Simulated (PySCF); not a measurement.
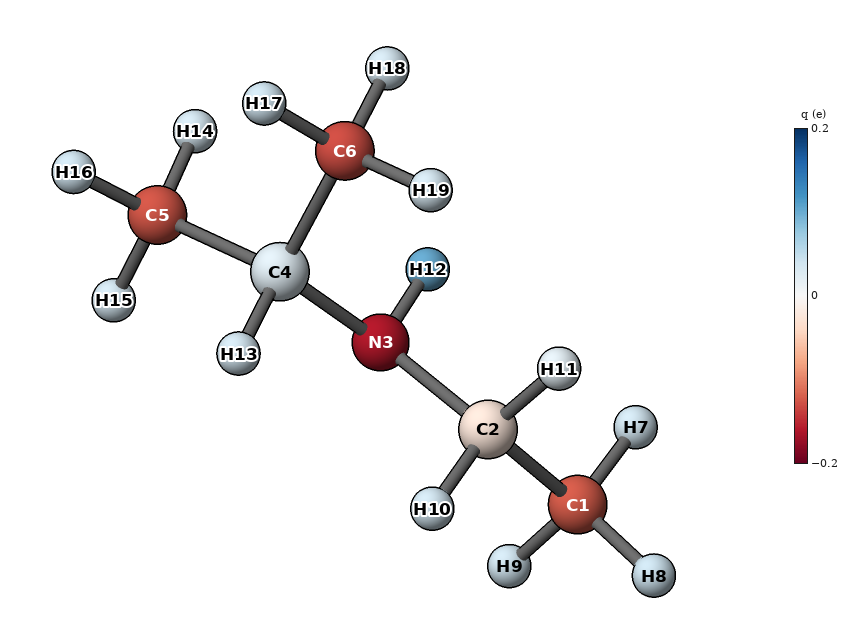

Atoms are coloured by their Hirshfeld charges. The computed structure is the end point of a GFN2-xTB optimisation. No frequency run is at hand to confirm it as a minimum. Properties computed with PBE0/pcSseg-1, gas phase (PySCF 2.14.0).

Give the Hirshfeld charges atom by atom.

```csv
atom,value (e)
C1,−0.12
C2,−0.02
N3,−0.16
C4,0.02
C5,−0.12
C6,−0.13
H7,0.04
H8,0.04
H9,0.04
H10,0.04
H11,0.02
H12,0.10
H13,0.04
H14,0.04
H15,0.04
H16,0.04
H17,0.04
H18,0.03
H19,0.04
```

The PBE0/pcSseg-1 NMR shielding run behind this (19 atoms in its input) needed 28 s on one thread of Intel Xeon Platinum 8488C, with a peak memory of 0.75 GiB. The host was shared, so the time is rough.
